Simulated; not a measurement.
Input of the run:

```
crystal:
  lattice:
    - [4.38782, 0.0, 0.0]
    - [0.0, 4.38782, 0.0]
    - [0.0, 0.0, 4.38782]
  atoms:
    - { symbol: La, position: [0.0, 0.0, 0.0] }
    - { symbol: Rh, position: [0.0, 0.5, 0.5] }
    - { symbol: Rh, position: [0.5, 0.0, 0.5] }
    - { symbol: Rh, position: [0.5, 0.5, 0.0] }
    - { symbol: Si, position: [0.5, 0.5, 0.5] }
  symmetry: { tolerance: 0.0003 }
kpoints:
  mp_grid: { grid: [6, 6, 6], shift: [0, 0, 0] }
  band_path:
    path:
      - [0.0, 0.0, 0.0]
      - [0.0, 0.5, 0.0]
      - [0.5, 0.5, 0.0]
      - [0.0, 0.0, 0.0]
      - [0.5, 0.5, 0.5]
      - [0.0, 0.5, 0.0]
      - [0.5, 0.5, 0.5]
      - [0.5, 0.5, 0.0]
    npoints: 8
magnetization:
  spin_polarized: false
scf:
  occupations: { method: methfessel_paxton, width: 0.0612 }
  lower_state_search: "off"
  max_iter: 200
hamiltonian:
  pseudopotentials: { kind: paw }
  xc: pbesol
basis:
  ecutwfc: 420
  fft_grid_basis: typed
output:
  forces: true
  stress: true
  eigenvalues: true
  bader: true
  populations: true
  elf: true
  write_potential: true
  volumetric_format: npy
  dos:
    e_range: [-12, 8]
    de: 0.05
    projected: { site_lists: { La: [La], Rh: [Rh], Si: [Si] } }
checkpoint:
  read: saved_state
```

What does the calculation give for the electronic structure? The path is Γ–X–M–Γ–R–X–R–M.

A metal: 3 bands cross the Fermi level along this path. Bands cross the Fermi level on Γ–X, M–Γ, Γ–R, R–X, X–R and R–M, and not on X–M. At R the nearest levels lie 0.74 eV below and 0.93 eV above the Fermi level. The density of states at the Fermi level isn't well fixed here: it changes fast, and within 0.3 eV it runs from 0.24 to 1 per eV and cell.

The structure was built from a prototype or by substitution, so it need not be a known phase. The cell is at 10 GPa in this functional.

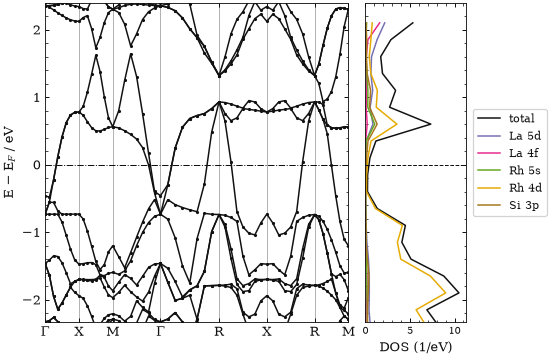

Band structure and density of states. Energies are counted from the Fermi level. The path runs straight from each named point to the next. The partial curves are projected on Löwdin-orthogonalised atomic shells.

Cost: the run behind this (5 atoms in its input) took 56 s on one thread (processor not recorded). The program was a development build.
